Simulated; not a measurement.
## Be(0001) + 1 ML H (top) / vacuum / Be(0001) under bias

Aim: the current through Be(0001) + 1 ML H (top) / vacuum / Be(0001) against voltage, with the density solved under bias.

Calculated with an electronic-structure code; plane-wave DFT, PBE, PAW files; relaxation of a short slab with its outermost layers held, in the first sound run; inputs show where later runs differ.

## Step 1: The structure

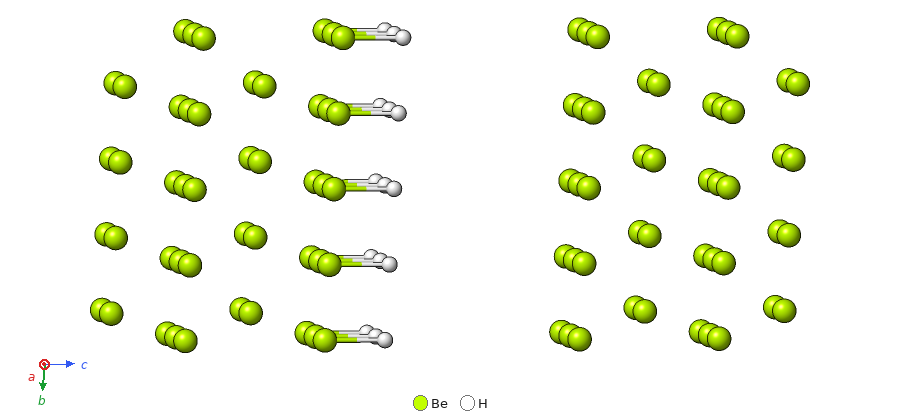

The cell as given, from the side, with the c axis across the page (beryllium green, hydrogen white). 2×4×1 cells are drawn. Some periodic images of atoms are drawn too.

The cell holds 9 atoms: 8 Be and 1 H. Cell: a = 2.287 Å, b = 2.287 Å, c = 32.293 Å, α = 90.0°, β = 90.0°, γ = 120.0°. It derives from Be. Vacuum lies along c.

## Step 2: Relaxation of a short slab

The distances at the junction aren't known in advance. A short slab of four layers a side finds them cheaply; its lowest layers are held, and so are the top ones, which fixes the distance between the electrodes.

input.yaml reads:

```yaml
crystal:
  lattice:
    - [2.2866, 0.0, 0.0]
    - [-1.1433, 1.9802536883, 0.0]
    - [0.0, 0.0, 32.2932]
  atoms:
    - { symbol: Be, position: [0.3333333333, 0.6666666667, 0.1857976292] }
    - { symbol: Be, position: [0.0, 0.0, 0.2412783496] }
    - { symbol: Be, position: [0.3333333333, 0.6666666667, 0.29675907] }
    - { symbol: Be, position: [0.0, 0.0, 0.3522397904] }
    - { symbol: H, position: [0.0, 0.0, 0.4000300373] }
    - { symbol: Be, position: [0.0, 0.0, 0.554861395] }
    - { symbol: Be, position: [0.3333333333, 0.6666666667, 0.6103421154] }
    - { symbol: Be, position: [0.0, 0.0, 0.6658228358] }
    - { symbol: Be, position: [0.3333333333, 0.6666666667, 0.7213035562] }
kpoints:
  mp_grid: { grid: [13, 13, 1] }
hamiltonian:
  xc: pbe
scf:
  occupations: { method: fermi_dirac, width: 0.1 }
relax:
  f_tol: 0.03
  max_steps: 80
  constraints: [{ sites: [0, 1, 8, 7] }]
output:
  write_potential: true
  write_density: true
  volumetric_format: npy
```

On the command line:

```console
$ dft run input.yaml --threads 8 --pin off --max-ram 14336MiB --backend cpu --events-out ev --progress --plain --runs-dir out
```

Numbers of over 12 decimals in the logs are rounded to 6 here.

What it wrote:

```text
Engine: dft, aarch64-unknown-linux-gnu
Pseudopotentials: kind: paw
Pseudopotential: Be, paw, valence charge 2, recommended cutoff 420 eV (normal), Be.paw
Pseudopotential: H, paw, valence charge 1, recommended cutoff 420 eV (normal), H.paw
Functional definition: PBE
  parameter kappa = 0.804
  parameter beta = 0.066725
  exchange = pbe_x(kappa = kappa, mu = beta*pi^2/3)
  correlation = pbe_c(beta = beta)
Crystal: 9 atoms, lattice volume = 146.225 Å³
Basis set: ecut = 420 eV, 2831 PW (Γ), exchange–correlation on 32×32×432 points (8 copies of the dense FFT grid, shifted against one another)
Bands: 18, of which v1, the nominal top of the filled ones, is band 9 counted from 1 (8 counted from 0)
Symmetry: 6 space group operations
Space group: P3m1 (ITA 156), of the structure as read, at distance tolerance 5.3e-5 Å
k-points: 21 of 169 (time reversal used)
Non-local potential: Be, projectors of the file, l = 0: 2, l = 1: 2, l = 2: 1
Non-local potential: H, projectors of the file, l = 0: 2, l = 1: 1
PAW form: soft (Blöchl's): semilocal exchange-correlation on the pseudo side does not see the compensation charge
PAW one-centre angular grid: Be, 110 points (default); XC on 64 Gauss nodes
PAW one-centre angular grid: H, 110 points (default); XC on 64 Gauss nodes
Initial density: superposition of atomic densities (neutral atoms: chi_scale 0, normalization atom), corrected by the library's trained network
Initial wavefunctions: pseudopotential atomic-orbital guess
Functional: x = pbe(κ = 0.804, μ = 0.219515), c = pbe(β = 0.066725)
SCF iter   1: F=—  HF=-755.050291 eV  |F-HF|=—  |Δ(HF+E_count)|=         —  Δρ=6.62e-3  dr2=2.45e0  ethr=1.77e-3  ⟨swp⟩=10.8  Hψ=3563  notcnv=0  defer=13
preconditioner: auto → LDOS  [metal: Δε(μ)=0.076 eV  Ē_g=8.567 eV  σ=0.100 eV  W_gap=0.19  n_scr=18 (ndim 8)  ℏωp=12.7 eV  f_vac=0.380  D(μ)=2.15/eV (n_scr^D=16)  β→1.0]
SCF iter   2: F=—  HF=-755.007572 eV  |F-HF|=—  |Δ(HF+E_count)|=   4.27e-2  Δρ=1.83e-3  dr2=1.13e-2  ethr=1.77e-3  ⟨swp⟩=1.5  Hψ=597  notcnv=0  defer=21
SCF iter   3: F=—  HF=-755.008229 eV  |F-HF|=—  |Δ(HF+E_count)|=   6.57e-4  Δρ=1.03e-3  dr2=4.53e-3  ethr=6.64e-5  ⟨swp⟩=2.3  Hψ=573  notcnv=0  defer=35
SCF iter   4: F=—  HF=-755.007030 eV  |F-HF|=—  |Δ(HF+E_count)|=   1.20e-3  Δρ=4.04e-4  dr2=2.77e-4  ethr=2.67e-5  ⟨swp⟩=2.6  Hψ=561  notcnv=0  defer=35
SCF iter   5: F=—  HF=-755.007061 eV  |F-HF|=—  |Δ(HF+E_count)|=   3.10e-5  Δρ=1.47e-4  dr2=5.74e-5  ethr=1.63e-6  ⟨swp⟩=2.4  Hψ=581  notcnv=0  defer=33
SCF iter   6: F=-755.007057 eV  HF=-755.007059 eV  |F-HF|=2.39e-6  |Δ(HF+E_count)|=   2.09e-6  Δρ=2.62e-5  dr2=3.35e-6  ethr=1.32e-7  ⟨swp⟩=12.5  Hψ=2571  notcnv=0
SCF 1 converged in 6 iterations: F = -755.007057 eV  dr2 = 3.35e-6
  greatest PAW one-centre occupation: 0.368 electrons in one spin orbital (limit 2), on the Be atom at site 6 (counted from 0), in its partial waves of l = 0
relax step   1: F+E_penalty+E_count = -755.00705681 eV  Δ(F+E_penalty+E_count) = +0.000e0 eV  max|allowed force component| = 1.321e0 eV/Å  Δτ_max = 0.0000 Å  (6 SCF iters, dr2 threshold 2.25e-5 eV, accepted)
Initial density: handed on by an earlier stage of this run
Initial wavefunctions: those handed on with the density
SCF iter   1: F=—  HF=-755.220616 eV  |F-HF|=—  |Δ(HF+E_count)|=         —  Δρ=1.11e-2  dr2=1.88e0  ethr=3.10e-3  ⟨swp⟩=4.1  Hψ=1476  notcnv=0  defer=31
preconditioner: auto → LDOS  [metal: Δε(μ)=0.041 eV  Ē_g=8.688 eV  σ=0.100 eV  W_gap=0.10  n_scr=18 (ndim 8)  ℏωp=12.7 eV  f_vac=0.379  D(μ)=1.57/eV (n_scr^D=14)  β→1.0]
SCF iter   2: F=—  HF=-755.187942 eV  |F-HF|=—  |Δ(HF+E_count)|=   3.27e-2  Δρ=8.13e-3  dr2=1.26e0  ethr=3.10e-3  ⟨swp⟩=1.8  Hψ=626  notcnv=0  defer=42
SCF iter   3: F=—  HF=-755.150679 eV  |F-HF|=—  |Δ(HF+E_count)|=   3.73e-2  Δρ=1.76e-3  dr2=8.13e-2  ethr=3.10e-3  ⟨swp⟩=1.5  Hψ=428  notcnv=0  defer=39
SCF iter   4: F=—  HF=-755.148941 eV  |F-HF|=—  |Δ(HF+E_count)|=   1.74e-3  Δρ=5.82e-4  dr2=6.87e-3  ethr=4.78e-4  ⟨swp⟩=1.5  Hψ=540  notcnv=0  defer=42
SCF iter   5: F=—  HF=-755.148709 eV  |F-HF|=—  |Δ(HF+E_count)|=   2.32e-4  Δρ=3.42e-4  dr2=2.27e-3  ethr=4.04e-5  ⟨swp⟩=1.3  Hψ=360  notcnv=0  defer=42
SCF iter   6: F=—  HF=-755.148677 eV  |F-HF|=—  |Δ(HF+E_count)|=   3.23e-5  Δρ=1.70e-4  dr2=4.03e-4  ethr=1.34e-5  ⟨swp⟩=1.2  Hψ=358  notcnv=0  defer=42
SCF iter   7: F=-755.148675 eV  HF=-755.148678 eV  |F-HF|=2.85e-6  |Δ(HF+E_count)|=   6.21e-7  Δρ=3.29e-5  dr2=4.24e-6  ethr=5.88e-7  ⟨swp⟩=11.6  Hψ=2753  notcnv=0
SCF 2 converged in 7 iterations: F = -755.148675 eV  dr2 = 4.24e-6
  greatest PAW one-centre occupation: 0.385 electrons in one spin orbital (limit 2), on the Be atom at site 3 (counted from 0), in its partial waves of l = 0
relax step   2: F+E_penalty+E_count = -755.14867491 eV  Δ(F+E_penalty+E_count) = -1.416e-1 eV  max|allowed force component| = 2.617e-1 eV/Å  Δτ_max = 0.1838 Å  (7 SCF iters, dr2 threshold 1.00e-4 eV, accepted)
iter 1 solved again at ethr=1.07e-3 eV; its pass at ethr=3.10e-3 eV (dr2=1.82e-1 eV) is discarded
SCF iter   1: F=—  HF=-755.159720 eV  |F-HF|=—  |Δ(HF+E_count)|=         —  Δρ=3.02e-3  dr2=1.93e-1  ethr=1.07e-3  ⟨swp⟩=1.1  Hψ=1553  notcnv=0  defer=48
preconditioner: auto → LDOS  [metal: Δε(μ)=0.126 eV  Ē_g=8.662 eV  σ=0.100 eV  W_gap=0.30  n_scr=18 (ndim 8)  ℏωp=12.7 eV  f_vac=0.378  D(μ)=1.65/eV (n_scr^D=14)  β→1.0]
SCF iter   2: F=—  HF=-755.154996 eV  |F-HF|=—  |Δ(HF+E_count)|=   4.72e-3  Δρ=7.38e-4  dr2=6.88e-3  ethr=1.07e-3  ⟨swp⟩=1.6  Hψ=380  notcnv=0  defer=48
SCF iter   3: F=—  HF=-755.153622 eV  |F-HF|=—  |Δ(HF+E_count)|=   1.37e-3  Δρ=2.83e-4  dr2=6.67e-4  ethr=4.05e-5  ⟨swp⟩=2.2  Hψ=586  notcnv=0  defer=48
SCF iter   4: F=—  HF=-755.153715 eV  |F-HF|=—  |Δ(HF+E_count)|=   9.27e-5  Δρ=9.84e-5  dr2=4.45e-5  ethr=3.93e-6  ⟨swp⟩=1.4  Hψ=408  notcnv=0  defer=48
SCF iter   5: F=-755.153721 eV  HF=-755.153721 eV  |F-HF|=3.25e-7  |Δ(HF+E_count)|=   6.07e-6  Δρ=3.31e-5  dr2=2.80e-6  ethr=2.52e-8  ⟨swp⟩=12.7  Hψ=2607  notcnv=0
SCF 3 converged in 5 iterations: F = -755.153721 eV  dr2 = 2.80e-6
  greatest PAW one-centre occupation: 0.390 electrons in one spin orbital (limit 2), on the Be atom at site 3 (counted from 0), in its partial waves of l = 0
relax step   3: F+E_penalty+E_count = -755.15372051 eV  Δ(F+E_penalty+E_count) = -5.046e-3 eV  max|allowed force component| = 5.070e-2 eV/Å  Δτ_max = 0.0355 Å  (5 SCF iters, dr2 threshold 4.28e-6 eV, accepted)
SCF iter   1: F=—  HF=-755.153868 eV  |F-HF|=—  |Δ(HF+E_count)|=         —  Δρ=4.19e-4  dr2=1.51e-3  ethr=5.52e-4  ⟨swp⟩=2.1  Hψ=837  notcnv=0  defer=45
preconditioner: auto → LDOS  [metal: Δε(μ)=0.229 eV  Ē_g=8.651 eV  σ=0.100 eV  W_gap=0.47  n_scr=18 (ndim 8)  ℏωp=12.7 eV  f_vac=0.378  D(μ)=1.80/eV (n_scr^D=14)  β→1.0]
SCF iter   2: F=—  HF=-755.153777 eV  |F-HF|=—  |Δ(HF+E_count)|=   9.11e-5  Δρ=1.34e-4  dr2=2.68e-4  ethr=8.89e-6  ⟨swp⟩=2.2  Hψ=704  notcnv=0  defer=45
SCF iter   3: F=—  HF=-755.153753 eV  |F-HF|=—  |Δ(HF+E_count)|=   2.38e-5  Δρ=5.07e-5  dr2=8.62e-6  ethr=1.58e-6  ⟨swp⟩=2.0  Hψ=419  notcnv=0  defer=45
SCF iter   4: F=—  HF=-755.153905 eV  |F-HF|=—  |Δ(HF+E_count)|=   1.52e-4  Δρ=1.86e-5  dr2=1.28e-6  ethr=5.07e-8  ⟨swp⟩=2.5  Hψ=512  notcnv=0  defer=45
SCF iter   5: F=—  HF=-755.153905 eV  |F-HF|=—  |Δ(HF+E_count)|=   2.89e-7  Δρ=9.19e-6  dr2=1.61e-7  ethr=7.53e-9  ⟨swp⟩=1.9  Hψ=432  notcnv=0  defer=45
SCF iter   6: F=-755.153905 eV  HF=-755.153905 eV  |F-HF|=3.64e-8  |Δ(HF+E_count)|=   1.37e-7  Δρ=3.63e-6  dr2=2.61e-8  ethr=5.88e-10  ⟨swp⟩=10.2  Hψ=2138  notcnv=0
SCF 4 converged in 6 iterations: F = -755.153905 eV  dr2 = 2.61e-8
  greatest PAW one-centre occupation: 0.389 electrons in one spin orbital (limit 2), on the Be atom at site 3 (counted from 0), in its partial waves of l = 0
relax step   4: F+E_penalty+E_count = -755.15390550 eV  Δ(F+E_penalty+E_count) = -1.850e-4 eV  max|allowed force component| = 3.460e-3 eV/Å  Δτ_max = 0.0085 Å  (6 SCF iters, accepted)
NSCF: frozen V_eff on 21 k-points
the band table was solved once a step of the walk had ended and its energy, with any forces and stress, was formed, with the checks that follow a solve (3686 applications of the Hamiltonian). They found nothing against the state; the energy, forces and stress were not computed again (output.eigenvalues in the input reference)
WARN: The input density's exchange-correlation potential varies sharply where the density is thin. Do not read a vacuum level from v_tot or v_xc, or from such a field of the output density. On a cell that repeats whose density bears no net charge and no dipole along the vacuum's axis use v_es (v_loc + v_h of the components); under efield.dipole_correction with no amplitude use v_es + v_field, which holds any external [...]
SCF converged after 6 iterations
Free energy (F): -755.153905 eV
Harris-Foulkes:  -755.153905 eV  (|F-HF|=3.64e-8)
Internal energy: -755.092239 eV  (E = F + TS)
E sigma→0 (E₀):  -755.123072 eV
Entropy (-TS):   -0.061667 eV (-6.852 meV/atom)
Fermi energy:    0.426017 eV
--- Per-component energies (eV) ---
  E_band       = -58.960399
  E_kinetic    = 170.723082
  E_local      = -4129.058086  (includes V_loc(G=0)·N_el)
  E_nonlocal   = 37.941623
  E_hartree    = 2022.397475
  E_xc         = -162.207560
  E_vxc        = -171.429044  (∫ρ·V_xc dr)
  E_paw        = -476.922590  (= ΣΔE_a)
  E_vpaw       = -11.929303  (= ΣTr[D̂ρ^β])
  E_aug_tail   = -0.001111  (compensation charges beyond the density's cutoff)
  E_ewald      = 1782.034928
  E_smearing   = -0.061667  (= −TS)
  E_closure    = -0.000000  (closes the sum)
  Σ components = -755.153905   (vs F -755.153905, Δ=0.00e0)
--- Forces (eV/Å), atoms counted from 1 ---
  atom   1  Be    -0.00000000    -0.00000000    -0.15839103
  atom   2  Be     0.00000000     0.00000000     0.16024464
  atom   3  Be    -0.00000000    -0.00000000    -0.00190421
  atom   4  Be     0.00000000     0.00000000     0.00346023
  atom   5  H      0.00000000     0.00000000    -0.00127242
  atom   6  Be     0.00000000     0.00000000    -0.00042235
  atom   7  Be    -0.00000000    -0.00000000    -0.00037851
  atom   8  Be     0.00000000     0.00000000    -0.19002736
  atom   9  Be    -0.00000000    -0.00000000     0.18872424
  max |Σ_I F_I| component: 3.32e-5 eV/Å
--- Band table (eV; the first three rows and the last of 21) ---
  k-point 0: bands = [... 5 lower, -6.1102, -5.0358, -2.7684, -2.1694, -1.6438, 2.8825, 4.0035, 4.8826, ... 5 higher]
  k-point 1: bands = [... 5 lower, -5.9337, -4.8472, -2.5967, -1.9769, -1.4331, 3.0015, 4.1316, 5.0753, ... 5 higher]
  k-point 2: bands = [... 5 lower, -5.4082, -4.2884, -2.0923, -1.4072, -0.8023, 3.3243, 4.4926, 5.6327, ... 5 higher]
  k-point 20: bands = [... 5 lower, 0.4662, 0.5332, 0.8439, 0.9101, 1.1277, 1.2403, 1.7818, 1.9811, ... 5 higher]
--- Relaxed structure (4 steps of the walk, 4 accepted, 0 SCFs on fresh bases) ---
  F+E_penalty+E_count = -755.15390550 eV   max|allowed force component| = 3.460e-3 eV/Å
  atoms:
    - { symbol: Be, position: [0.333333, 0.666667, 0.185798] }
    - { symbol: Be, position: [0.0, -2.375785896462145e-17, 0.241278] }
    - { symbol: Be, position: [0.333333, 0.666667, 0.296979] }
    - { symbol: Be, position: [-1.1204719523828575e-18, -2.375785896462145e-17, 0.351168] }
    - { symbol: H, position: [-6.776999832300021e-18, -2.375785896462145e-17, 0.393547] }
    - { symbol: Be, position: [-3.16359953471622e-18, -2.375785896462145e-17, 0.551835] }
    - { symbol: Be, position: [0.333333, 0.666667, 0.609054] }
    - { symbol: Be, position: [0.0, -2.375785896462145e-17, 0.6658228358] }
    - { symbol: Be, position: [0.333333, 0.666667, 0.721304] }
```

It took 3.7 s on 8 threads of Arm Neoverse V1, shared host; peak memory 0.47 GiB.

Relaxation path:

| step | energy less that of the first step (eV) | largest force component (eV/Å) |
| --- | --- | --- |
| 1 | 0.0000 | 1.3207 |
| 2 | -0.1416 | 0.2617 |
| 3 | -0.1467 | 0.0507 |
| 4 | -0.1468 | 0.0035 |

The run keeps the 6 symmetry operations that it works with, so distortions that break them were not tested.

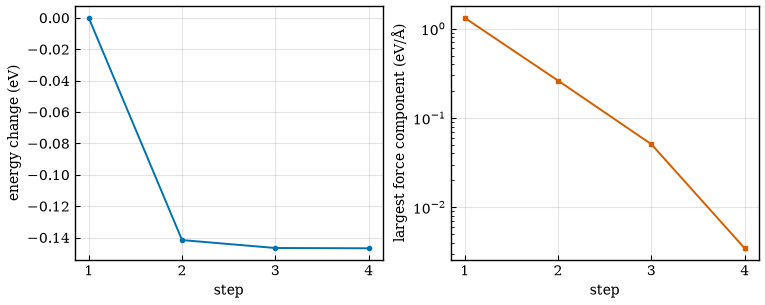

Energy and largest force along the relaxation.

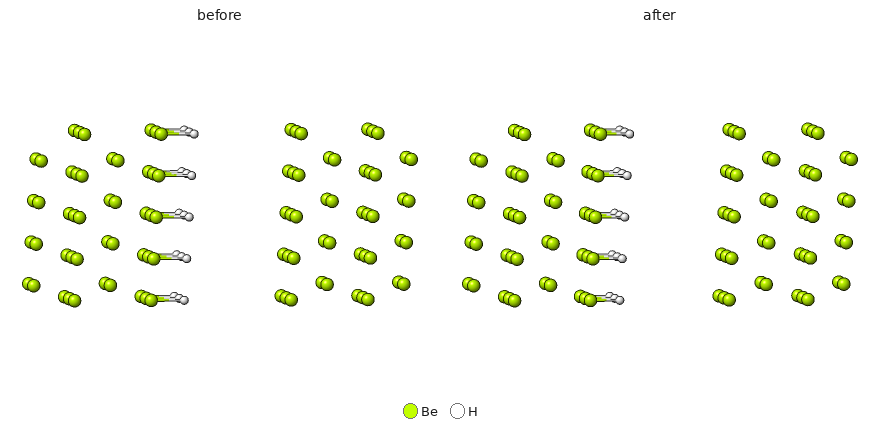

The structure before and after the relaxation, drawn at the same scale.

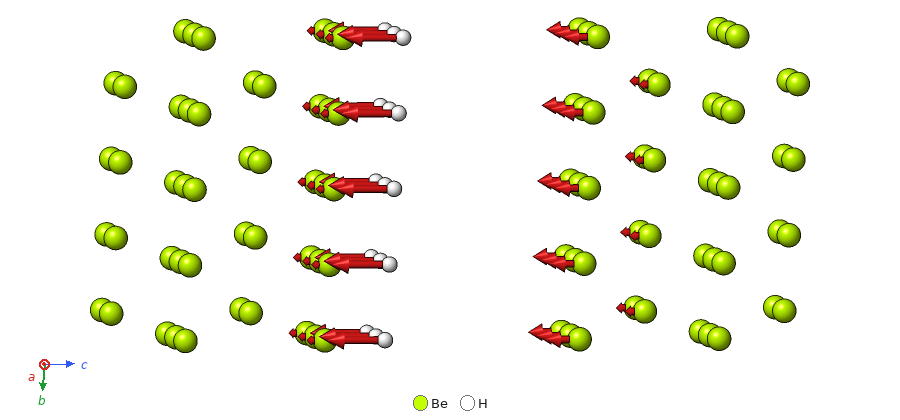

Displacements in the relaxation, exaggerated; the longest in the cell stands for 0.21 Å. 2×4×1 cells are drawn. Some periodic images of atoms are drawn too.

The atoms that moved most (Å):

| atom | dx | dy | dz | length |
| --- | --- | --- | --- | --- |
| H5 | 0.000 | 0.000 | -0.209 | 0.209 |
| Be6 | 0.000 | 0.000 | -0.098 | 0.098 |
| Be7 | 0.000 | 0.000 | -0.042 | 0.042 |
| Be4 | 0.000 | 0.000 | -0.035 | 0.035 |
| Be3 | 0.000 | 0.000 | 0.007 | 0.007 |

This step gave:

```yaml
free_energy: -755.1539 eV
energy_at_zero_smearing: -755.1231 eV
fermi_energy: 0.4260 eV
```

The largest force component on a free atom ends at 0.0035 eV/Å, under the tolerance of 0.03, after 4 steps.

[end of part 1 of 2]

[Logs are printed without paths, hosts, clocks, repeated set-up lines and the standing remarks that a program may print on its own settings, such as how far it seeks lower states.]

[Hosts, paths, dates, database ids (printed as entryN), source tags and the programs' standing remarks are cut or masked in the printed files.]
